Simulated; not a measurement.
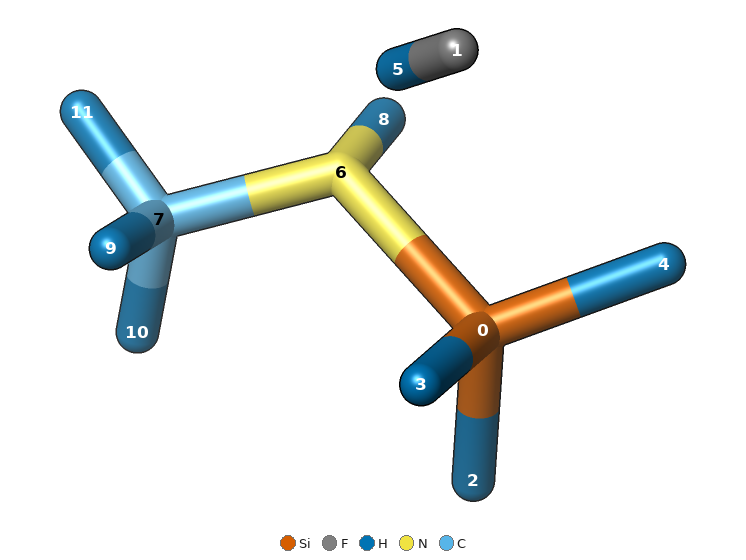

Starting geometry of the run. Atoms are numbered from 0, in the order of the input.

Input file:

```yaml
crystal:
  periodic: [false, false, false]
  atoms:
    - {symbol: Si, position_ang: [-1.232134, 0.506797, -0.221573]}
    - {symbol: F, position_ang: [-0.933852, -0.960658, 1.786161]}
    - {symbol: H, position_ang: [-1.161123, 1.257278, -1.478893]}
    - {symbol: H, position_ang: [-1.144253, 1.474808, 0.905033]}
    - {symbol: H, position_ang: [-2.484731, -0.294969, -0.209988]}
    - {symbol: H, position_ang: [-0.357652, -0.975262, 1.120568]}
    - {symbol: N, position_ang: [0.188060, -0.561387, -0.201107]}
    - {symbol: C, position_ang: [1.489064, 0.087441, -0.215448]}
    - {symbol: H, position_ang: [0.132631, -1.313338, -0.877162]}
    - {symbol: H, position_ang: [1.580932, 0.735491, 0.658602]}
    - {symbol: H, position_ang: [1.634052, 0.692718, -1.109353]}
    - {symbol: H, position_ang: [2.289106, -0.648820, -0.156740]}
basis:
  gaussian: {orbitals: def2-TZVP}
hamiltonian: {xc: pbe0, dispersion: d4}
relax: {f_tol: 0.005, max_steps: 200}
```

Command:

```sh
dft run in.yaml --threads 4 --pin off --events-out ev --progress --plain --max-ram 9574MiB
```

Output (its end):

```
mean field -13245.99659376 eV, -486.7813963617 hartree, gradient 2.5e-5 eV, S^2 0.000000; 1 other end points of the search recorded, 0 dependent functions left out
the calculation of the forces begins
reference -13245.99662452 eV, -486.7813974922 hartree; 22, 22 occupied and 156, 156 virtual orbitals, 1111 factors
Total energy: -13246.16288125 eV, -486.7875073142 hartree
Atom 0 at    -1.286433     0.684661    -0.428071 Å, force    -0.003472     0.001911    -0.000426 eV/Å
Atom 1 at    -0.229855    -1.532457     2.158242 Å, force     0.000196     0.001450    -0.000249 eV/Å
Atom 2 at    -1.144433     1.489533    -1.674513 Å, force     0.000260     0.000468     0.000182 eV/Å
Atom 3 at    -1.264428     1.602365     0.735312 Å, force    -0.000160     0.000255    -0.000064 eV/Å
Atom 4 at    -2.541652    -0.100772    -0.484741 Å, force     0.000135     0.000408    -0.000444 eV/Å
Atom 5 at    -0.175083    -1.145342     1.280902 Å, force     0.000514    -0.001974    -0.001018 eV/Å
Atom 6 at     0.026571    -0.453667    -0.214500 Å, force     0.004785    -0.000407     0.000860 eV/Å
Atom 7 at     1.391422     0.072318    -0.161271 Å, force    -0.002448    -0.002004    -0.000225 eV/Å
Atom 8 at    -0.031014    -1.255368    -0.831073 Å, force     0.001092     0.000051     0.001665 eV/Å
Atom 9 at     1.436555     0.873932     0.578758 Å, force    -0.000206    -0.000492     0.000252 eV/Å
Atom 10 at     1.735939     0.473087    -1.120749 Å, force    -0.000489    -0.000054    -0.000318 eV/Å
Atom 11 at     2.082511    -0.708191     0.161803 Å, force    -0.000209     0.000389    -0.000215 eV/Å
Dipole moment:     0.186061     0.267801    -0.744822 e Å
```

Run time: the PBE0-D4/def2-TZVP run behind this (12 atoms in its input) took 29 s of wall time on 4 threads of Arm Neoverse V2. The host was shared, and the program was a development build.
